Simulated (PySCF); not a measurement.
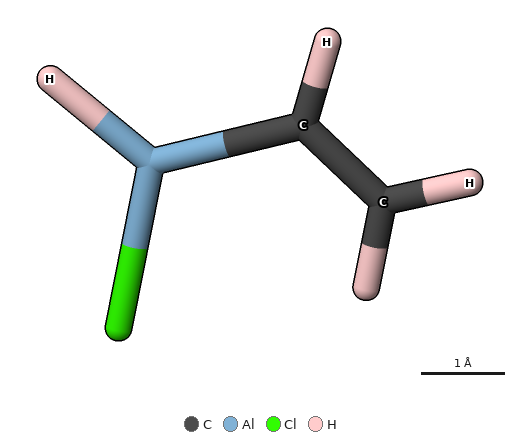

*The structure as given in the input (stick view, seen at a tilt). Sticks mark near contacts.*

**Single-point calculation of C$_{2}$H$_{4}$AlCl**

- system: C$_{2}$H$_{4}$AlCl
- method: r2SCAN/def2-TZVPP, RKS, dispersion D4 (PySCF 2.14.0)

The geometry was optimised with PBE0-D4/def2-TZVP.

Output
```
converged SCF energy = -781.234025828278
Final energy -781.2340258282779
```

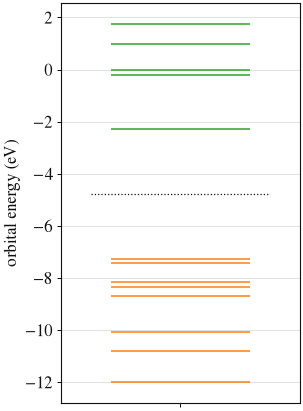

*Orbital energies near the frontier; the dotted line parts filled from empty levels, and levels within 0.02 eV of each other stand side by side.*

Highest filled −7.28 eV, lowest empty −2.30 eV, 4.98 eV apart.

This output came from the following input.

The input (job.py)
```python
# C=[CH][AlH][Cl]
from pyscf import gto, dft

system = gto.M(
    atom='''
C     -0.655009     2.506892    -0.582584
C      0.892525     0.951367     0.663721
Al     0.539662    -2.669947     0.436667
Cl    -2.397603    -4.034892    -1.869209
H     -2.172905     1.797721    -1.772421
H     -0.487317     4.554091    -0.479582
H      2.364539     1.818625     1.815275
H      2.252140    -4.676027     1.821367
''',
    max_memory=1860,
    verbose=3,
    basis='def2-tzvpp',
    unit='bohr',
    spin=0,
)

myscf = dft.RKS(system)
myscf.xc = 'r2scan'
myscf.disp = 'd4'
myscf.grids.level = 5
myscf.conv_tol = 1e-10
myscf.kernel()
if not myscf.converged:
    myscf = myscf.newton().run(myscf.mo_coeff, myscf.mo_occ)

energy = myscf.e_tot
print('Final energy', energy)
```

Launched with:
```bash
OMP_NUM_THREADS=1 python job.py
```

Summary

- outcome: converged
- total energy: −781.234026 hartree
- dispersion energy: −0.001434 hartree
- basis functions: 202
- HOMO: −7.28 eV
- LUMO: −2.30 eV
- dipole moment: 1.82 D
- hardware: 1 thread of Arm Neoverse V2, 24 GiB of memory available, shared host
- wall time: 3 min
- peak memory: 0.76 GiB
